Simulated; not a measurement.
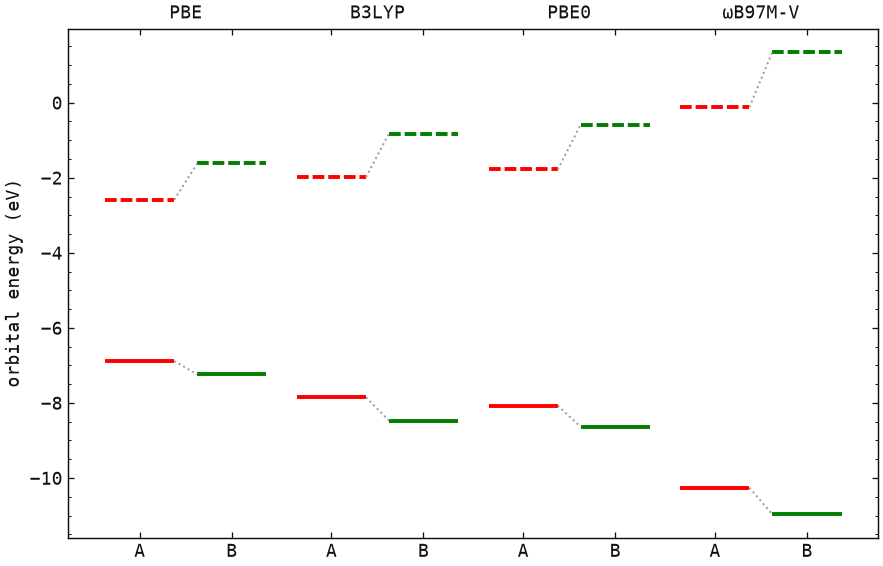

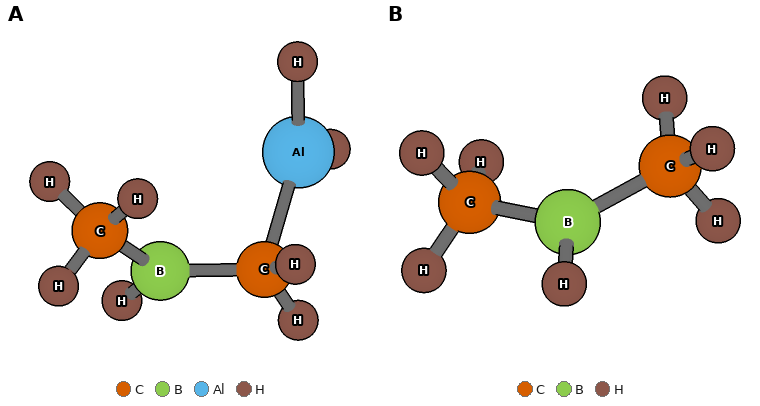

One change: A, C₂H₈AlB (SMILES CB[CH2][AlH2]), becomes B, C₂H₇B (SMILES CBC). AlH₂ on C is replaced by H. HOMO (solid) and LUMO (dashed) computed in def2-TZVPP at PBE0-D4/def2-TZVP geometries, both minima by their frequencies, gas phase. Empty levels above zero depend strongly on the basis.

### What does the change do to HOMO and LUMO?

PBE: the HOMO falls by 0.35 eV, the LUMO rises by 0.97 eV, and the separation goes from 4.30 to 5.62 eV. B3LYP: the HOMO falls by 0.62 eV, the LUMO rises by 1.16 eV, and the separation goes from 5.87 to 7.65 eV. PBE0: the HOMO falls by 0.57 eV, the LUMO rises by 1.19 eV, and the separation goes from 6.29 to 8.05 eV. ωB97M-V: the HOMO falls by 0.71 eV, the LUMO rises by 1.48 eV, and the separation goes from 10.14 to 12.33 eV.

### Do the functionals agree on the effect?

They agree on the direction for both levels; the HOMO shift lies between −0.71 and −0.35 eV and the LUMO shift between 0.97 and 1.48 eV, while the separations themselves differ by up to 6.7 eV between functionals.

Note: one conformer of each flexible molecule.
